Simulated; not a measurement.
# CAgFO: levels of theory

The task, for CAgFO: compare levels of theory; the runs are relaxing the atoms and harmonic vibrations.

Program: an electronic-structure code. Level of theory: DFT PBE, Gaussian basis def2-SVP, and further levels as typed in the inputs. These are calculated values, not measurements.

### Step 1. The starting structure

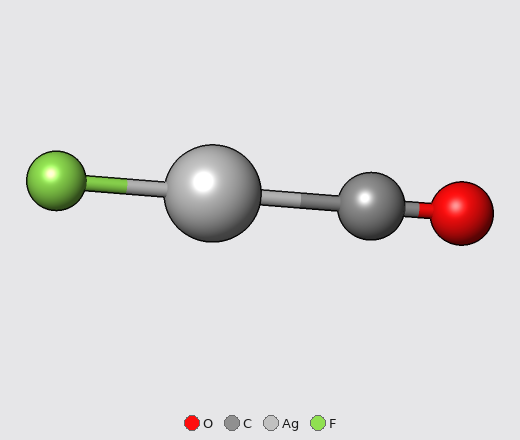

Start, viewed from a chosen angle; oxygen red, carbon grey, silver light grey, fluorine green.

As a file:

```xyz
4

O     0.0000    0.0000    0.0000
C     0.0000    0.0000    1.1300
Ag    0.0000    0.0000    3.1100
F     0.0000    0.0000    5.0600
```

### Step 2. Relaxing the atoms: CAgFO

File input.yaml:

```yaml
relax:
  f_tol: 0.001
  max_steps: 200
crystal:
  periodic: [false, false, false]
  atoms:
    - { symbol: O, position_ang: [0.0, 0.0, 0.0] }
    - { symbol: C, position_ang: [0.0, 0.0, 1.13] }
    - { symbol: Ag, position_ang: [0.0, 0.0, 3.11] }
    - { symbol: F, position_ang: [0.0, 0.0, 5.06] }
basis:
  gaussian: { orbitals: def2-SVP }
hamiltonian:
  xc: pbe
```

Started as:

```bash
$ dft run input.yaml --threads 8 --pin off --max-ram 14336MiB --backend cpu --events-out ev --progress --plain --runs-dir out
```

Log, cut to the lines that bear on the results:

```text
Warning: RAYON_NUM_THREADS=8 ignored (pool sized by the plan → 8); use --threads N
[...]
Functional definition: PBE
[...]
731 factors; their error is unknown
[...]
mean field -9790.09018944 eV, -359.7791785005 hartree, gradient 3.0e-5 eV, S^2 0.000000; 0 other end points of the search recorded, 0 dependent functions left out
[...]
reference -9790.09023620 eV, -359.7791802188 hartree; 21, 21 occupied and 52, 52 virtual orbitals, 731 factors
relax step   1: F+E_penalty+E_count = -9790.09018944 eV  Δ(F+E_penalty+E_count) = +0.000e0 eV  max|allowed force component| = 2.369e0 eV/Å  Δτ_max = 0.0000 Å  (29 SCF iters, accepted)
[...]
relax step   4: F+E_penalty+E_count = -9790.12157819 eV  Δ(F+E_penalty+E_count) = -1.389e-4 eV  max|allowed force component| = 3.900e-3 eV/Å  Δτ_max = 0.0023 Å  (29 SCF iters, accepted)
[...]
relax step   5: F+E_penalty+E_count = -9790.12157840 eV  Δ(F+E_penalty+E_count) = -2.106e-7 eV  max|allowed force component| = 1.002e-4 eV/Å  Δτ_max = 0.0001 Å  (20 SCF iters, accepted)
731 factors; their error is unknown
[...]
mean field -9790.12157840 eV, -359.7803320233 hartree, gradient 8.2e-6 eV, S^2 0.000000; 1 other end points of the search recorded, 0 dependent functions left out
[...]
reference -9790.12162545 eV, -359.7803337523 hartree; 21, 21 occupied and 52, 52 virtual orbitals, 731 factors
Total energy: -9790.12162545 eV, -359.7803337523 hartree
Atom 0 at    -0.000000    -0.000000     0.016913 Å, force    -0.000000    -0.000000    -0.000084 eV/Å
Atom 1 at     0.000000     0.000000     1.163046 Å, force     0.000000     0.000000     0.000100 eV/Å
Atom 2 at     0.000000     0.000000     3.094334 Å, force     0.000000     0.000000     0.000071 eV/Å
Atom 3 at    -0.000000    -0.000000     5.025706 Å, force    -0.000000    -0.000000    -0.000088 eV/Å
Dipole moment:    -0.000000     0.000000    -0.870035 e Å
```

It took 3.5 s on 8 threads of Intel Xeon Platinum 8488C (Sapphire Rapids), shared host; peak memory 0.16 GiB.

The steps of the relaxation:

```
step  E - E(step 1) (eV)  largest force component (eV/Å)
   1              0.0000                          2.3686
   2             -0.0272                          0.3968
   3             -0.0312                          0.0727
   4             -0.0314                          0.0039
   5             -0.0314                          0.0001
```

Step 1 is the start.

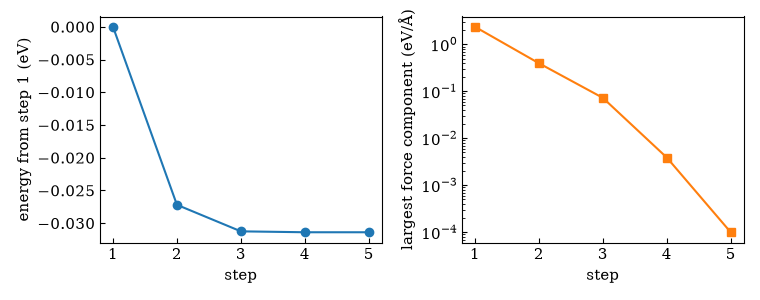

Energy and largest force along the relaxation.

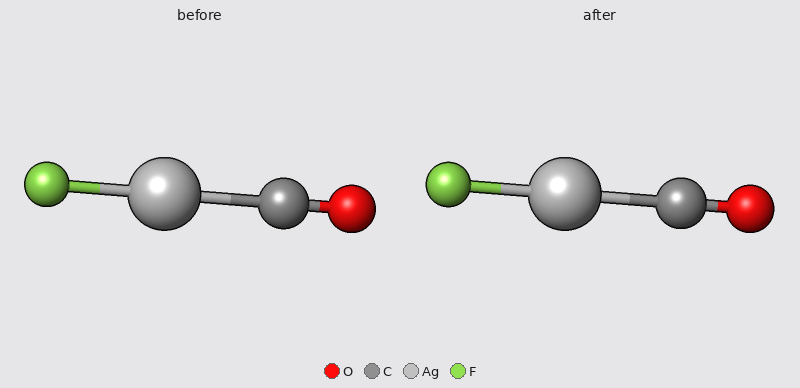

The structure before (left) and after (right) the relaxation, drawn at the same scale.

Before: Bond lengths: O1–C2 1.130 Å, C2–Ag3 1.980 Å, Ag3–F4 1.950 Å. Angles: O1–C2–Ag3 180.0°, C2–Ag3–F4 180.0°.

After: Bond lengths: O1–C2 1.146 Å, C2–Ag3 1.931 Å, Ag3–F4 1.931 Å. Angles: O1–C2–Ag3 180.0°, C2–Ag3–F4 180.0°.

### Step 3. Harmonic vibrations

It takes the final geometry of step 2.

File input.yaml:

```yaml
crystal:
  periodic: [false, false, false]
  atoms:
    - { symbol: O, position_ang: [0.0, 0.0, 0.01691338] }
    - { symbol: C, position_ang: [0.0, 0.0, 1.16304624] }
    - { symbol: Ag, position_ang: [0.0, 0.0, 3.09433422] }
    - { symbol: F, position_ang: [0.0, 0.0, 5.02570617] }
basis:
  gaussian: { orbitals: def2-SVP }
hamiltonian:
  xc: pbe
phonons: {}
```

Started as:

```bash
$ dft run input.yaml --threads 8 --pin off --max-ram 14336MiB --backend cpu --events-out ev --progress --plain --runs-dir out
```

Log, cut to the lines that bear on the results:

```text
Warning: RAYON_NUM_THREADS=8 ignored (pool sized by the plan → 8); use --threads N
[...]
Functional definition: PBE
[...]
731 factors; their error is unknown
[...]
mean field -9790.12157840 eV, -359.7803320233 hartree, gradient 3.3e-5 eV, S^2 0.000000; 0 other end points of the search recorded, 0 dependent functions left out
[...]
reference -9790.12162545 eV, -359.7803337523 hartree; 21, 21 occupied and 52, 52 virtual orbitals, 731 factors
[...]
731 factors; their error is unknown
mean field -9790.12157520 eV, -359.7803319058 hartree, gradient 1.5e-6 eV, S^2 0.000000; 0 other end points of the search recorded, 0 dependent functions left out
[...]
reference -9790.12162225 eV, -359.7803336348 hartree; 21, 21 occupied and 52, 52 virtual orbitals, 731 factors
[...]
731 factors; their error is unknown
[...]
reference -9790.12156250 eV, -359.7803314392 hartree; 21, 21 occupied and 52, 52 virtual orbitals, 731 factors
[...]
731 factors; their error is unknown
[...]
mean field -9790.12151538 eV, -359.7803297077 hartree, gradient 1.4e-6 eV, S^2 0.000000; 0 other end points of the search recorded, 0 dependent functions left out
[...]
reference -9790.12156244 eV, -359.7803314370 hartree; 21, 21 occupied and 52, 52 virtual orbitals, 731 factors
Total energy: -9790.12162545 eV, -359.7803337523 hartree
Atom 0 at     0.000000     0.000000     0.016913 Å, force    -0.000000    -0.000000    -0.000085 eV/Å
Atom 1 at     0.000000     0.000000     1.163046 Å, force     0.000000     0.000000     0.000101 eV/Å
Atom 2 at     0.000000     0.000000     3.094334 Å, force    -0.000000    -0.000000     0.000072 eV/Å
Atom 3 at     0.000000     0.000000     5.025706 Å, force    -0.000000     0.000000    -0.000088 eV/Å
Dipole moment:     0.000000     0.000000    -0.870037 e Å
Vibrations: 92.32 92.32 345.47 345.47 396.53 598.63 2141.84 cm⁻¹, zero-point energy 0.248748 eV
```

Wall time 5.3 s (8 threads of Intel Xeon Platinum 8488C (Sapphire Rapids), shared host); peak memory 0.13 GiB.

Harmonic frequencies from the force constants, with rigid motions projected out (i: imaginary):

| mode | cm⁻¹ |
| --- | --- |
| 1 | 92 |
| 2 | 92 |
| 3 | 346 |
| 4 | 346 |
| 5 | 397 |
| 6 | 599 |
| 7 | 2143 |

### Step 4. Relaxing the atoms: Hartree-Fock, Gaussian basis def2-TZVPP

File input.yaml:

```yaml
relax:
  f_tol: 0.001
  max_steps: 200
crystal:
  periodic: [false, false, false]
  atoms:
    - { symbol: O, position_ang: [0.0, 0.0, 0.0] }
    - { symbol: C, position_ang: [0.0, 0.0, 1.13] }
    - { symbol: Ag, position_ang: [0.0, 0.0, 3.11] }
    - { symbol: F, position_ang: [0.0, 0.0, 5.06] }
basis:
  gaussian: { orbitals: def2-TZVPP }
hamiltonian:
  xc: hf
```

Started as:

```bash
$ dft run input.yaml --threads 8 --pin off --max-ram 14336MiB --backend cpu --events-out ev --progress --plain --runs-dir out
```

Log, cut to the lines that bear on the results:

```text
Warning: RAYON_NUM_THREADS=8 ignored (pool sized by the plan → 8); use --threads N
[...]
Functional definition: HF
[...]
1101 factors; their error is unknown
[...]
mean field -9752.17192657 eV, -358.3857080418 hartree, gradient 1.0e-5 eV, S^2 0.000000; 0 other end points of the search recorded, 0 dependent functions left out
[...]
reference -9752.17192657 eV, -358.3857080418 hartree; 21, 21 occupied and 128, 128 virtual orbitals, 1101 factors
relax step   1: F+E_penalty+E_count = -9752.17192657 eV  Δ(F+E_penalty+E_count) = +0.000e0 eV  max|allowed force component| = 5.975e0 eV/Å  Δτ_max = 0.0000 Å  (39 SCF iters, accepted)
[...]
relax step   6: F+E_penalty+E_count = -9752.38861779 eV  Δ(F+E_penalty+E_count) = -6.904e-5 eV  max|allowed force component| = 1.612e-3 eV/Å  Δτ_max = 0.0025 Å  (38 SCF iters, accepted)
[...]
relax step   7: F+E_penalty+E_count = -9752.38861781 eV  Δ(F+E_penalty+E_count) = -1.432e-8 eV  max|allowed force component| = 3.910e-6 eV/Å  Δτ_max = 0.0000 Å  (37 SCF iters, accepted)
1101 factors; their error is unknown
[...]
mean field -9752.38861781 eV, -358.3936712979 hartree, gradient 1.6e-5 eV, S^2 0.000000; 1 other end points of the search recorded, 0 dependent functions left out
[...]
reference -9752.38861781 eV, -358.3936712979 hartree; 21, 21 occupied and 128, 128 virtual orbitals, 1101 factors
Total energy: -9752.38861781 eV, -358.3936712979 hartree
Atom 0 at    -0.000000     0.000000    -0.096288 Å, force    -0.000000     0.000000     0.000004 eV/Å
Atom 1 at     0.000000    -0.000000     0.999870 Å, force     0.000000    -0.000000     0.000002 eV/Å
Atom 2 at     0.000000    -0.000000     3.201115 Å, force     0.000000     0.000000    -0.000002 eV/Å
Atom 3 at    -0.000000     0.000000     5.195303 Å, force    -0.000000    -0.000000    -0.000004 eV/Å
Dipole moment:    -0.000000     0.000000    -1.562732 e Å
```

It took 5.3 s on 8 threads of Intel Xeon Platinum 8488C (Sapphire Rapids), shared host; peak memory 0.32 GiB.

The steps of the relaxation:

| step | E - E(step 1) (eV) | largest force component (eV/Å) |
| --- | --- | --- |
| 1 | 0.0000 | 5.9752 |
| 2 | -0.1566 | 0.6169 |
| 3 | -0.2101 | 0.1379 |
| 4 | -0.2164 | 0.0591 |
| 5 | -0.2166 | 0.0478 |
| 6 | -0.2167 | 0.0016 |
| 7 | -0.2167 | 0.0000 |

Step 1 is the start.

Before: Bond lengths: O1–C2 1.130 Å, C2–Ag3 1.980 Å, Ag3–F4 1.950 Å. Angles: O1–C2–Ag3 180.0°, C2–Ag3–F4 180.0°.

After: Bond lengths: O1–C2 1.096 Å, C2–Ag3 2.201 Å, Ag3–F4 1.994 Å. Angles: O1–C2–Ag3 180.0°, C2–Ag3–F4 180.0°.

### Step 5. Harmonic vibrations

It takes the final geometry of step 4.

File input.yaml:

```yaml
crystal:
  periodic: [false, false, false]
  atoms:
    - { symbol: O, position_ang: [0.0, 0.0, -0.09628751] }
    - { symbol: C, position_ang: [0.0, 0.0, 0.99986955] }
    - { symbol: Ag, position_ang: [0.0, 0.0, 3.20111485] }
    - { symbol: F, position_ang: [0.0, 0.0, 5.19530311] }
basis:
  gaussian: { orbitals: def2-TZVPP }
hamiltonian:
  xc: hf
phonons: {}
```

Started as:

```bash
$ dft run input.yaml --threads 8 --pin off --max-ram 14336MiB --backend cpu --events-out ev --progress --plain --runs-dir out
```

Log, cut to the lines that bear on the results:

```text
Warning: RAYON_NUM_THREADS=8 ignored (pool sized by the plan → 8); use --threads N
[...]
Functional definition: HF
[...]
1101 factors; their error is unknown
[...]
mean field -9752.38861781 eV, -358.3936712979 hartree, gradient 9.3e-6 eV, S^2 0.000000; 0 other end points of the search recorded, 0 dependent functions left out
[...]
reference -9752.38861781 eV, -358.3936712979 hartree; 21, 21 occupied and 128, 128 virtual orbitals, 1101 factors
[...]
1101 factors; their error is unknown
mean field -9752.38861537 eV, -358.3936712085 hartree, gradient 2.8e-6 eV, S^2 0.000000; 0 other end points of the search recorded, 0 dependent functions left out
[...]
reference -9752.38861537 eV, -358.3936712085 hartree; 21, 21 occupied and 128, 128 virtual orbitals, 1101 factors
[...]
1101 factors; their error is unknown
[...]
reference -9752.38856947 eV, -358.3936695218 hartree; 21, 21 occupied and 128, 128 virtual orbitals, 1101 factors
[...]
1101 factors; their error is unknown
mean field -9752.38856908 eV, -358.3936695072 hartree, gradient 2.8e-6 eV, S^2 0.000000; 0 other end points of the search recorded, 0 dependent functions left out
[...]
reference -9752.38856908 eV, -358.3936695072 hartree; 21, 21 occupied and 128, 128 virtual orbitals, 1101 factors
Total energy: -9752.38861781 eV, -358.3936712979 hartree
Atom 0 at     0.000000     0.000000    -0.096288 Å, force    -0.000000     0.000000     0.000002 eV/Å
Atom 1 at     0.000000     0.000000     0.999870 Å, force     0.000000    -0.000000     0.000003 eV/Å
Atom 2 at     0.000000     0.000000     3.201115 Å, force     0.000000     0.000000    -0.000003 eV/Å
Atom 3 at     0.000000     0.000000     5.195303 Å, force    -0.000000     0.000000    -0.000003 eV/Å
Dipole moment:     0.000000    -0.000000    -1.562732 e Å
Vibrations: 69.12 69.12 193.49 254.32 254.32 519.87 2491.70 cm⁻¹, zero-point energy 0.238790 eV
```

It took 9.8 s on 8 threads of Intel Xeon Platinum 8488C (Sapphire Rapids), shared host; peak memory 0.31 GiB.

Harmonic frequencies from the force constants, with rigid motions projected out (i: imaginary):

| mode | cm⁻¹ |
| --- | --- |
| 1 | 69 |
| 2 | 69 |
| 3 | 194 |
| 4 | 254 |
| 5 | 254 |
| 6 | 520 |
| 7 | 2492 |

### Step 6. Relaxing the atoms: PBE, Gaussian basis def2-TZVPP

File input.yaml:

```yaml
relax:
  f_tol: 0.001
  max_steps: 200
crystal:
  periodic: [false, false, false]
  atoms:
    - { symbol: O, position_ang: [0.0, 0.0, 0.0] }
    - { symbol: C, position_ang: [0.0, 0.0, 1.13] }
    - { symbol: Ag, position_ang: [0.0, 0.0, 3.11] }
    - { symbol: F, position_ang: [0.0, 0.0, 5.06] }
basis:
  gaussian: { orbitals: def2-TZVPP }
hamiltonian:
  xc: pbe
```

Started as:

```bash
$ dft run input.yaml --threads 8 --pin off --max-ram 14336MiB --backend cpu --events-out ev --progress --plain --runs-dir out
```

Log, cut to the lines that bear on the results:

```text
Warning: RAYON_NUM_THREADS=8 ignored (pool sized by the plan → 8); use --threads N
[...]
Functional definition: PBE
[...]
831 factors; their error is unknown
[...]
mean field -9798.32890861 eV, -360.0819458454 hartree, gradient 6.4e-5 eV, S^2 0.000000; 0 other end points of the search recorded, 0 dependent functions left out
[...]
reference -9798.32895776 eV, -360.0819476519 hartree; 21, 21 occupied and 128, 128 virtual orbitals, 831 factors
relax step   1: F+E_penalty+E_count = -9798.32890861 eV  Δ(F+E_penalty+E_count) = +0.000e0 eV  max|allowed force component| = 1.794e0 eV/Å  Δτ_max = 0.0000 Å  (30 SCF iters, accepted)
[...]
relax step   4: F+E_penalty+E_count = -9798.36011296 eV  Δ(F+E_penalty+E_count) = -2.925e-4 eV  max|allowed force component| = 6.584e-3 eV/Å  Δτ_max = 0.0036 Å  (34 SCF iters, accepted)
[...]
relax step   5: F+E_penalty+E_count = -9798.36011360 eV  Δ(F+E_penalty+E_count) = -6.422e-7 eV  max|allowed force component| = 2.594e-4 eV/Å  Δτ_max = 0.0001 Å  (21 SCF iters, accepted)
831 factors; their error is unknown
[...]
mean field -9798.36011360 eV, -360.0830926078 hartree, gradient 2.8e-5 eV, S^2 0.000000; 1 other end points of the search recorded, 0 dependent functions left out
[...]
reference -9798.36016306 eV, -360.0830944252 hartree; 21, 21 occupied and 128, 128 virtual orbitals, 831 factors
Total energy: -9798.36016306 eV, -360.0830944252 hartree
Atom 0 at    -0.000000    -0.000000     0.026981 Å, force    -0.000000     0.000000    -0.000076 eV/Å
Atom 1 at     0.000000     0.000000     1.167713 Å, force     0.000000    -0.000000     0.000102 eV/Å
Atom 2 at     0.000000     0.000000     3.086787 Å, force     0.000000     0.000000     0.000233 eV/Å
Atom 3 at    -0.000000    -0.000000     5.018519 Å, force    -0.000000    -0.000000    -0.000259 eV/Å
Dipole moment:    -0.000000    -0.000000    -0.924311 e Å
```

It took 3.1 s on 8 threads of Intel Xeon Platinum 8488C (Sapphire Rapids), shared host; peak memory 0.27 GiB.

Step by step:

| step | energy from step 1 (eV) | largest force component (eV/Å) |
| --- | --- | --- |
| 1 | 0.0000 | 1.7941 |
| 2 | -0.0249 | 0.5139 |
| 3 | -0.0309 | 0.0923 |
| 4 | -0.0312 | 0.0066 |
| 5 | -0.0312 | 0.0003 |

Step 1 is the start.

Before: Bond lengths: O1–C2 1.130 Å, C2–Ag3 1.980 Å, Ag3–F4 1.950 Å. Angles: O1–C2–Ag3 180.0°, C2–Ag3–F4 180.0°.

After: Bond lengths: O1–C2 1.141 Å, C2–Ag3 1.919 Å, Ag3–F4 1.932 Å. Angles: O1–C2–Ag3 180.0°, C2–Ag3–F4 180.0°.

### Step 7. Harmonic vibrations

It takes the final geometry of step 6.

File input.yaml:

```yaml
crystal:
  periodic: [false, false, false]
  atoms:
    - { symbol: O, position_ang: [0.0, 0.0, 0.02698142] }
    - { symbol: C, position_ang: [0.0, 0.0, 1.16771312] }
    - { symbol: Ag, position_ang: [0.0, 0.0, 3.08678666] }
    - { symbol: F, position_ang: [0.0, 0.0, 5.0185188] }
basis:
  gaussian: { orbitals: def2-TZVPP }
hamiltonian:
  xc: pbe
phonons: {}
```

Started as:

```bash
$ dft run input.yaml --threads 8 --pin off --max-ram 14336MiB --backend cpu --events-out ev --progress --plain --runs-dir out
```

Log, cut to the lines that bear on the results:

```text
Warning: RAYON_NUM_THREADS=8 ignored (pool sized by the plan → 8); use --threads N
[...]
Functional definition: PBE
[...]
831 factors; their error is unknown
[...]
mean field -9798.36011360 eV, -360.0830926078 hartree, gradient 4.9e-5 eV, S^2 0.000000; 0 other end points of the search recorded, 0 dependent functions left out
[...]
reference -9798.36016306 eV, -360.0830944252 hartree; 21, 21 occupied and 128, 128 virtual orbitals, 831 factors
[...]
831 factors; their error is unknown
mean field -9798.36011010 eV, -360.0830924792 hartree, gradient 2.8e-6 eV, S^2 0.000000; 0 other end points of the search recorded, 0 dependent functions left out
[...]
reference -9798.36015956 eV, -360.0830942967 hartree; 21, 21 occupied and 128, 128 virtual orbitals, 831 factors
[...]
831 factors; their error is unknown
[...]
reference -9798.36010420 eV, -360.0830922625 hartree; 21, 21 occupied and 128, 128 virtual orbitals, 831 factors
[...]
831 factors; their error is unknown
mean field -9798.36005554 eV, -360.0830904742 hartree, gradient 2.8e-6 eV, S^2 0.000000; 0 other end points of the search recorded, 0 dependent functions left out
[...]
reference -9798.36010501 eV, -360.0830922921 hartree; 21, 21 occupied and 128, 128 virtual orbitals, 831 factors
Total energy: -9798.36016306 eV, -360.0830944252 hartree
Atom 0 at     0.000000     0.000000     0.026981 Å, force    -0.000000     0.000000    -0.000071 eV/Å
Atom 1 at     0.000000     0.000000     1.167713 Å, force     0.000000    -0.000000     0.000097 eV/Å
Atom 2 at     0.000000     0.000000     3.086787 Å, force     0.000000     0.000000     0.000233 eV/Å
Atom 3 at     0.000000     0.000000     5.018519 Å, force    -0.000000    -0.000000    -0.000259 eV/Å
Dipole moment:     0.000000     0.000000    -0.924310 e Å
Vibrations: 93.89 93.89 357.76 357.76 399.92 579.54 2120.27 cm⁻¹, zero-point energy 0.248155 eV
```

Run time: 7.9 s. Hardware: 8 threads of Intel Xeon Platinum 8488C (Sapphire Rapids), shared host; peak memory 0.19 GiB.

Harmonic frequencies from the force constants, with rigid motions projected out (i: imaginary):

| mode | cm⁻¹ |
| --- | --- |
| 1 | 94 |
| 2 | 94 |
| 3 | 358 |
| 4 | 358 |
| 5 | 400 |
| 6 | 580 |
| 7 | 2121 |

### Step 8. Relaxing the atoms: r2SCAN, Gaussian basis def2-TZVPP

File input.yaml:

```yaml
relax:
  f_tol: 0.001
  max_steps: 200
crystal:
  periodic: [false, false, false]
  atoms:
    - { symbol: O, position_ang: [0.0, 0.0, 0.0] }
    - { symbol: C, position_ang: [0.0, 0.0, 1.13] }
    - { symbol: Ag, position_ang: [0.0, 0.0, 3.11] }
    - { symbol: F, position_ang: [0.0, 0.0, 5.06] }
basis:
  gaussian: { orbitals: def2-TZVPP }
hamiltonian:
  xc: r2scan
```

Started as:

```bash
$ dft run input.yaml --threads 8 --pin off --max-ram 14336MiB --backend cpu --events-out ev --progress --plain --runs-dir out
```

Log, cut to the lines that bear on the results:

```text
Warning: RAYON_NUM_THREADS=8 ignored (pool sized by the plan → 8); use --threads N
[...]
Functional definition: r2SCAN
[...]
831 factors; their error is unknown
[...]
mean field -9802.44939890 eV, -360.2333710707 hartree, gradient 1.3e-5 eV, S^2 0.000000; 0 other end points of the search recorded, 0 dependent functions left out
[...]
reference -9802.44941611 eV, -360.2333717032 hartree; 21, 21 occupied and 128, 128 virtual orbitals, 831 factors
relax step   1: F+E_penalty+E_count = -9802.44939890 eV  Δ(F+E_penalty+E_count) = +0.000e0 eV  max|allowed force component| = 7.921e-1 eV/Å  Δτ_max = 0.0000 Å  (32 SCF iters, accepted)
[...]
relax step   4: F+E_penalty+E_count = -9802.49074082 eV  Δ(F+E_penalty+E_count) = -2.948e-4 eV  max|allowed force component| = 9.571e-3 eV/Å  Δτ_max = 0.0033 Å  (36 SCF iters, accepted)
[...]
relax step   5: F+E_penalty+E_count = -9802.49074208 eV  Δ(F+E_penalty+E_count) = -1.259e-6 eV  max|allowed force component| = 6.125e-4 eV/Å  Δτ_max = 0.0002 Å  (23 SCF iters, accepted)
831 factors; their error is unknown
[...]
mean field -9802.49074208 eV, -360.2348904044 hartree, gradient 1.9e-5 eV, S^2 0.000000; 1 other end points of the search recorded, 0 dependent functions left out
[...]
reference -9802.49075953 eV, -360.2348910457 hartree; 21, 21 occupied and 128, 128 virtual orbitals, 831 factors
Total energy: -9802.49075953 eV, -360.2348910457 hartree
Atom 0 at    -0.000000     0.000000     0.042773 Å, force    -0.000000     0.000000    -0.000379 eV/Å
Atom 1 at     0.000000    -0.000000     1.174008 Å, force     0.000000     0.000000     0.000420 eV/Å
Atom 2 at     0.000000    -0.000000     3.082939 Å, force    -0.000000    -0.000000     0.000572 eV/Å
Atom 3 at    -0.000000     0.000000     5.000280 Å, force     0.000000     0.000000    -0.000613 eV/Å
Dipole moment:     0.000000     0.000000    -0.964169 e Å
```

Wall time 4.6 s (8 threads of Intel Xeon Platinum 8488C (Sapphire Rapids), shared host); peak memory 0.29 GiB.

Step by step:

```csv
step,energy from step 1 (eV),largest force component (eV/Å)
1,0.0000,0.7921
2,-0.0326,0.5449
3,-0.0410,0.1015
4,-0.0413,0.0096
5,-0.0413,0.0006
```

Step 1 is the start.

Before: Bond lengths: O1–C2 1.130 Å, C2–Ag3 1.980 Å, Ag3–F4 1.950 Å. Angles: O1–C2–Ag3 180.0°, C2–Ag3–F4 180.0°.

After: Bond lengths: O1–C2 1.131 Å, C2–Ag3 1.909 Å, Ag3–F4 1.917 Å. Angles: O1–C2–Ag3 180.0°, C2–Ag3–F4 180.0°.

(Continued in part 2 of 2.)
